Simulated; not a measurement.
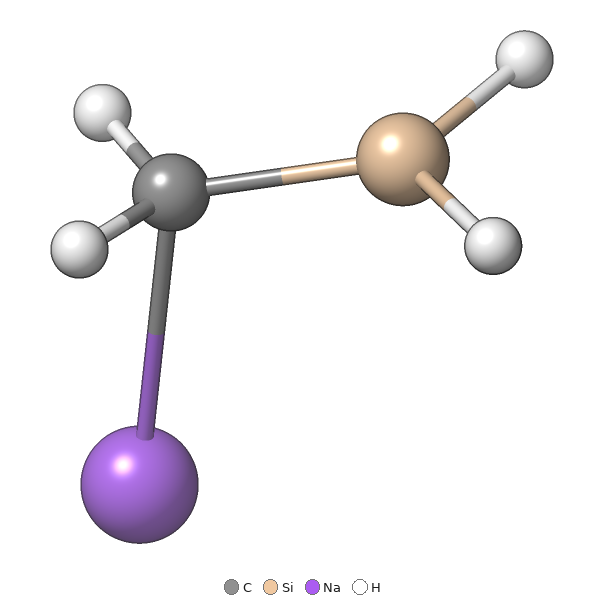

Charge +1, singlet. The geometry was computed by an optimisation with PBE0-D4/def2-TZVP. No frequency run is at hand to confirm it as a minimum. Level of theory: RKS PBE-D4/def2-TZVPP.

What does the calculation give?

The species is CH₄NaSi⁺.
- dispersion correction: −10.3 kJ/mol

The PBE-D4/def2-TZVPP run behind this (7 atoms in its input) took 1.5 s of wall time on 2 threads of Arm Neoverse V2. The host was shared, so the time is rough. The program was a development build.
